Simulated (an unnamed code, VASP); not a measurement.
# PbO in two plane-wave programs

Wanted: the spread between two codes on one cell, functional and k mesh. The cell is generated by rule, not measured, and may not be a known phase. The cell is taken from a series of runs on this material, whose earlier steps may have relaxed or scaled it; both programs get it as it stands.

Program: the unnamed code. Level of theory: plane waves, with VASP 6.6.1 beside it; zone-centre phonons at PBEsol. Results are calculated unless marked as measured.

The structure was built from a prototype and need not be the compound's stable phase.

### 1. The structure

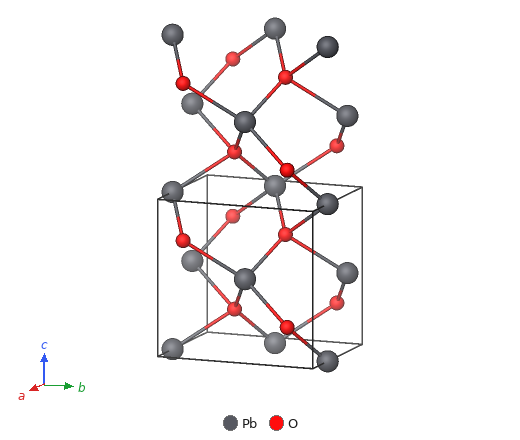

Start, viewed slightly off an axis; lead dark grey, oxygen red. 1×1×2 cells are drawn. This picture shows the conventional cell, with its axes. Some periodic images of atoms are drawn too.

### 2. VASP: zone-centre phonons, PBEsol

Second derivatives magnify differences that forces hide, and they need a tight electronic threshold.

Lines of VASP's logs that name or quote its potential files are left out.

INCAR

```
SYSTEM = PbO
PREC = Accurate
ENCUT = 600
EDIFF = 1E-08
NELM = 120
ISMEAR = 0
SIGMA = 0.01
LREAL = .FALSE.
ALGO = Normal
GGA = PS
NBANDS = 26
LORBIT = 11
LWAVE = .FALSE.
LCHARG = .FALSE.
ISIF = 2
IBRION = 8
LASPH = .TRUE.
GGA_COMPAT = .FALSE.
EFERMI = MIDGAP
KPAR = 2
```

POSCAR

```
PbO
1.0
    2.3787590659     -2.9679410657      0.0000000000
    2.3787590659      2.9679410657      0.0000000000
    0.0000000000      0.0000000000      5.6979405399
Pb O
2 2
Direct
    0.3021993391      0.3021993391      0.5000000000
    0.6978006609      0.6978006609      0.0000000000
    0.1643170421      0.8356829579      0.2500000000
    0.8356829579      0.1643170421      0.7500000000
```

KPOINTS

```
Automatic mesh
0
Gamma
8 8 6
0 0 0
```

The projector-augmented-wave data sets are Pb_d and O (PBE family, release 64).

Run with:

```sh
mpirun -np 2 vasp_std
```

Numbers of over 12 decimals in the logs are rounded to 6 here.

Output:

```text
[banner, memory and clock lines left out]
running    2 mpi-ranks, on    1 nodes
 distrk:  each k-point on    1 cores,    2 groups
 distr:  one band on    1 cores,    1 groups

 POSCAR found type information on POSCAR PbO
 POSCAR found :  2 types and       4 ions
|                                                                             |
|               ----> ADVICE to this user running VASP <----                  |
|                                                                             |
|     You enforced a specific xc type in the INCAR file but a different       |
|     [... a line on the potential file left out ...]
|     I HOPE YOU KNOW WHAT YOU ARE DOING!                                     |
|                                                                             |

 LDA part: xc-table for (Slater+PW92), standard interpolation
 POSCAR, INCAR and KPOINTS ok, starting setup
 FFT: planning ... GRIDC
 FFT: planning ... GRID_SOFT
 FFT: planning ... GRID
 WAVECAR not read
 entering main loop
       N       E                     dE             d eps       ncg     rms          rms(c)
DAV:   1     0.494242009685E+03    0.49424E+03   -0.22043E+04  4368   0.202E+03
DAV:   2     0.429581953656E+02   -0.45128E+03   -0.43864E+03  4484   0.496E+02
DAV:   3    -0.230844409005E+02   -0.66043E+02   -0.64361E+02  5642   0.201E+02
DAV:   4    -0.261781201660E+02   -0.30937E+01   -0.30805E+01  5160   0.454E+01
DAV:   5    -0.262655262073E+02   -0.87406E-01   -0.87361E-01  5132   0.807E+00    0.115E+01
DAV:   6    -0.225391533130E+02    0.37264E+01   -0.24477E+01  6644   0.389E+01    0.610E+00
DAV:   7    -0.222069525223E+02    0.33220E+00   -0.31471E+00  5584   0.139E+01    0.243E+00
DAV:   8    -0.221782515034E+02    0.28701E-01   -0.70913E-01  4480   0.607E+00    0.116E+00
DAV:   9    -0.221600397463E+02    0.18212E-01   -0.76790E-02  5692   0.232E+00    0.249E-01
DAV:  10    -0.221615321625E+02   -0.14924E-02   -0.11707E-02  4754   0.643E-01    0.968E-02
DAV:  11    -0.221615080619E+02    0.24101E-04   -0.35450E-04  6740   0.197E-01    0.575E-02
DAV:  12    -0.221614836103E+02    0.24452E-04   -0.94147E-05  6238   0.843E-02    0.870E-03
DAV:  13    -0.221614827102E+02    0.90013E-06   -0.54290E-06  6300   0.252E-02    0.184E-03
DAV:  14    -0.221614828043E+02   -0.94115E-07   -0.11401E-06  6734   0.166E-02    0.722E-04
DAV:  15    -0.221614826766E+02    0.12769E-06   -0.18836E-07  6208   0.601E-03    0.129E-03
DAV:  16    -0.221614828381E+02   -0.16151E-06   -0.46467E-08  3918   0.223E-03    0.196E-04
DAV:  17    -0.221614828620E+02   -0.23920E-07   -0.72296E-09  2272   0.768E-04    0.331E-05
DAV:  18    -0.221614828623E+02   -0.28467E-09   -0.19904E-09  2238   0.593E-04
   1 F= -.22161483E+02 E0= -.22161483E+02  d E =-.102470E-51
 Linear response reoptimize wavefunctions to high precision
DAV:   1    -0.221614828575E+02    0.48221E-08   -0.55750E-10  2254   0.295E-04
DAV:   2    -0.221614828575E+02   -0.23647E-10   -0.24605E-10  2214   0.178E-04
 Linear response DOF=           6
 Linear response progress:
  Degree of freedom:   1/  6
       N       E                     dE             d eps       ncg     rms          rms(c)
RMM:   1    -0.329334106334E+00   -0.32933E+00   -0.93753E-02  8298   0.525E+00
RMM:   2    -0.331529252449E+00   -0.21951E-02   -0.23310E-02  9072   0.122E+00    0.704E-02
RMM:   3    -0.331386049088E+00    0.14320E-03   -0.28530E-03 10336   0.406E-01    0.382E-02
RMM:   4    -0.331041410117E+00    0.34464E-03   -0.35408E-04 10328   0.156E-01    0.175E-02
RMM:   5    -0.330927570564E+00    0.11384E-03   -0.54987E-05 10192   0.568E-02    0.657E-03
RMM:   6    -0.330934402383E+00   -0.68318E-05   -0.74010E-06  9963   0.275E-02    0.212E-03
RMM:   7    -0.330945000939E+00   -0.10599E-04   -0.33712E-06 10612   0.118E-02    0.109E-03
RMM:   8    -0.330953902909E+00   -0.89020E-05   -0.21626E-07  9300   0.463E-03    0.228E-04
RMM:   9    -0.330955094225E+00   -0.11913E-05   -0.13237E-06 10387   0.205E-03    0.966E-05
RMM:  10    -0.330955977607E+00   -0.88338E-06   -0.13092E-07  9868   0.809E-04    0.422E-05
RMM:  11    -0.330956453105E+00   -0.47550E-06    0.88889E-09 10214   0.427E-04    0.104E-05
RMM:  12    -0.330956572649E+00   -0.11954E-06   -0.27709E-07 10527   0.217E-04    0.469E-06
RMM:  13    -0.330956637788E+00   -0.65139E-07   -0.47977E-08 10731   0.112E-04    0.218E-06
RMM:  14    -0.330956634318E+00    0.34700E-08    0.69772E-08 10017   0.621E-05    0.114E-06
 first order change of Fermi-energy  -0.82922E+00
 force on displaced ion       1 direction 1 :  -7.086   0.000   0.000
 Linear response progress:
  Degree of freedom:   2/  6
       N       E                     dE             d eps       ncg     rms          rms(c)
RMM:   1    -0.326384588202E+00   -0.32638E+00   -0.10406E-01 14313   0.520E+00
RMM:   2    -0.328791115637E+00   -0.24065E-02   -0.20719E-02 15276   0.114E+00    0.546E-02
RMM:   3    -0.328739788844E+00    0.51327E-04   -0.23652E-03 18014   0.377E-01    0.337E-02
RMM:   4    -0.328611655137E+00    0.12813E-03   -0.23823E-04 17972   0.134E-01    0.210E-02
RMM:   5    -0.328380666849E+00    0.23099E-03   -0.47983E-05 17106   0.492E-02    0.465E-03
RMM:   6    -0.328365482649E+00    0.15184E-04   -0.66082E-06 17442   0.211E-02    0.209E-03
RMM:   7    -0.328388341281E+00   -0.22859E-04   -0.18874E-06 18071   0.891E-03    0.549E-04
[...]
Degree of freedom:   3/  6
       N       E                     dE             d eps       ncg     rms          rms(c)
RMM:   1    -0.347592461155E+00   -0.34759E+00   -0.11745E-01 14432   0.520E+00
RMM:   2    -0.348315609865E+00   -0.72315E-03   -0.21225E-02 15523   0.121E+00    0.668E-02
RMM:   3    -0.348217204045E+00    0.98406E-04   -0.34794E-03 17400   0.435E-01    0.428E-02
RMM:   4    -0.347928671370E+00    0.28853E-03   -0.68630E-04 17588   0.167E-01    0.172E-02
RMM:   5    -0.347910643485E+00    0.18028E-04   -0.15465E-04 17485   0.713E-02    0.777E-03
RMM:   6    -0.347965635252E+00   -0.54992E-04   -0.17997E-05 18290   0.297E-02    0.372E-03
RMM:   7    -0.347993086019E+00   -0.27451E-04   -0.18310E-05 17707   0.111E-02    0.118E-03
RMM:   8    -0.348000244628E+00   -0.71586E-05   -0.14764E-05 17972   0.379E-03    0.377E-04
RMM:   9    -0.348003910032E+00   -0.36654E-05   -0.76152E-06 18375   0.165E-03    0.736E-05
RMM:  10    -0.348004470341E+00   -0.56031E-06   -0.24103E-06 18126   0.794E-04    0.363E-05
RMM:  11    -0.348004424942E+00    0.45400E-07   -0.12323E-06 18491   0.413E-04    0.113E-05
RMM:  12    -0.348004178377E+00    0.24656E-06    0.47061E-07 18422   0.202E-04    0.640E-06
RMM:  13    -0.348004306703E+00   -0.12833E-06   -0.46228E-07 18480   0.101E-04    0.160E-06
RMM:  14    -0.348004263213E+00    0.43490E-07   -0.12594E-07 18701   0.484E-05    0.112E-06
RMM:  15    -0.348004274557E+00   -0.11344E-07   -0.12804E-07 18671   0.248E-05    0.428E-07
RMM:  16    -0.348004258292E+00    0.16264E-07    0.13364E-08 15164   0.139E-05    0.235E-07
RMM:  17    -0.348004263120E+00   -0.48273E-08   -0.66789E-09 13275   0.844E-06    0.731E-08
 first order change of Fermi-energy   0.86163E-04
 force on displaced ion       1 direction 3 :   0.000  -1.566  -8.862
 Linear response progress:
  Degree of freedom:   4/  6
       N       E                     dE             d eps       ncg     rms          rms(c)
RMM:   1    -0.370123253219E+00   -0.37012E+00    0.33840E-01 23220   0.325E+00
RMM:   2    -0.363837598269E+00    0.62857E-02   -0.10350E-02 14707   0.769E-01    0.994E-02
RMM:   3    -0.364840560526E+00   -0.10030E-02   -0.19019E-03 17269   0.319E-01    0.570E-02
RMM:   4    -0.366211552894E+00   -0.13710E-02   -0.61564E-04 15457   0.166E-01    0.128E-02
RMM:   6    -0.365963549508E+00    0.86451E-04   -0.14509E-05 16981   0.291E-02    0.164E-03
RMM:   7    -0.365997589409E+00   -0.34040E-04   -0.32769E-06 17270   0.125E-02    0.961E-04
RMM:   8    -0.365995275226E+00    0.23142E-05   -0.49503E-07 17314   0.426E-03    0.449E-04
RMM:   9    -0.365991486664E+00    0.37886E-05   -0.78812E-08 18604   0.183E-03    0.170E-04
RMM:  10    -0.365993573522E+00   -0.20869E-05    0.40815E-08 16798   0.769E-04    0.749E-05
RMM:  11    -0.365993829825E+00   -0.25630E-06    0.17265E-09 17574   0.336E-04    0.184E-05
RMM:  12    -0.365993786653E+00    0.43172E-07    0.76195E-11 18824   0.124E-04    0.110E-05
RMM:  13    -0.365993728535E+00    0.58118E-07    0.30236E-09 16165   0.539E-05    0.286E-06
RMM:  14    -0.365993738291E+00   -0.97557E-08   -0.27341E-09 18824   0.252E-05    0.106E-06
 first order change of Fermi-energy   0.18823E-03
 force on displaced ion       3 direction 1 :  -4.290  -0.003  -4.133
 Linear response progress:
  Degree of freedom:   5/  6
       N       E                     dE             d eps       ncg     rms          rms(c)
RMM:   1    -0.366809201930E+00   -0.36681E+00    0.34913E-01 12832   0.317E+00
RMM:   2    -0.362740665417E+00    0.40685E-02   -0.84863E-03  8787   0.674E-01    0.101E-01
RMM:   3    -0.363715833118E+00   -0.97517E-03   -0.17003E-03 10122   0.307E-01    0.576E-02
RMM:   4    -0.364274457866E+00   -0.55862E-03   -0.32895E-04 10060   0.128E-01    0.360E-02
RMM:   5    -0.364913170235E+00   -0.63871E-03   -0.12741E-04  9770   0.738E-02    0.102E-02
RMM:   6    -0.364899301902E+00    0.13868E-04   -0.15651E-05 10554   0.302E-02    0.583E-03
RMM:   7    -0.364810609763E+00    0.88692E-04   -0.42806E-06  9597   0.127E-02    0.111E-03
RMM:   8    -0.364831493610E+00   -0.20884E-04   -0.69146E-07 10303   0.500E-03    0.630E-04
RMM:   9    -0.364833324114E+00   -0.18305E-05   -0.27905E-07  9380   0.215E-03    0.140E-04
RMM:  10    -0.364832830052E+00    0.49406E-06    0.39273E-08 10824   0.989E-04    0.540E-05
RMM:  11    -0.364833094762E+00   -0.26471E-06    0.12473E-08  9983   0.346E-04    0.265E-05
RMM:  12    -0.364833436030E+00   -0.34127E-06   -0.69941E-09  9632   0.161E-04    0.107E-05
RMM:  13    -0.364833413664E+00    0.22365E-07    0.42032E-09 10721   0.687E-05    0.301E-06
RMM:  14    -0.364833395109E+00    0.18556E-07    0.11120E-09 10575   0.269E-05    0.648E-07
RMM:  15    -0.364833397297E+00   -0.21883E-08   -0.15677E-09 11019   0.123E-05    0.380E-07
 first order change of Fermi-energy  -0.19030E+00
 force on displaced ion       3 direction 2 :   0.000  -3.206   0.000
 Linear response progress:
  Degree of freedom:   6/  6
       N       E                     dE             d eps       ncg     rms          rms(c)
RMM:   1    -0.377827339309E+00   -0.37783E+00    0.34818E-01 23211   0.324E+00
RMM:   2    -0.371192969329E+00    0.66344E-02   -0.10099E-02 14553   0.775E-01    0.996E-02
RMM:   3    -0.372041109070E+00   -0.84814E-03   -0.19122E-03 17230   0.335E-01    0.544E-02
RMM:   4    -0.373159376887E+00   -0.11183E-02   -0.73419E-04 15939   0.168E-01    0.126E-02
RMM:   5    -0.373026585425E+00    0.13279E-03   -0.10436E-04 16845   0.789E-02    0.632E-03
RMM:   6    -0.373003269806E+00    0.23316E-04   -0.25466E-05 17788   0.307E-02    0.153E-03
RMM:   7    -0.373025585810E+00   -0.22316E-04   -0.53812E-06 17164   0.132E-02    0.768E-04
RMM:   8    -0.373016468504E+00    0.91173E-05   -0.17898E-06 16962   0.459E-03    0.299E-04
RMM:   9    -0.373015611461E+00    0.85704E-06   -0.66998E-07 18582   0.191E-03    0.187E-04
RMM:  10    -0.373017828303E+00   -0.22168E-05   -0.31643E-07 16733   0.892E-04    0.431E-05
RMM:  11    -0.373017746584E+00    0.81720E-07    0.39206E-08 17923   0.384E-04    0.193E-05
RMM:  12    -0.373017609490E+00    0.13709E-06    0.14057E-08 18385   0.136E-04    0.609E-06
RMM:  13    -0.373017592200E+00    0.17290E-07    0.11707E-08 18697   0.555E-05    0.285E-06
RMM:  14    -0.373017623777E+00   -0.31577E-07    0.78669E-09 18173   0.240E-05    0.105E-06
RMM:  15    -0.373017620426E+00    0.33510E-08    0.61082E-09 18588   0.111E-05    0.312E-07
 first order change of Fermi-energy  -0.35908E-04
 force on displaced ion       3 direction 3 :  -4.151  -0.002  -6.474
 Linear response finished
```

[end of part 1 of 2]

[Lines on the potential files, build, host, timing and source positions are cut from VASP's logs without a mark.]

[Logs are printed without paths, hosts, clocks, repeated set-up lines and the standing remarks that a program may print on its own settings, such as how far it seeks lower states.]

[Hosts, paths, dates, database ids (printed as entryN), source tags and the programs' standing remarks are cut or masked in the printed files.]
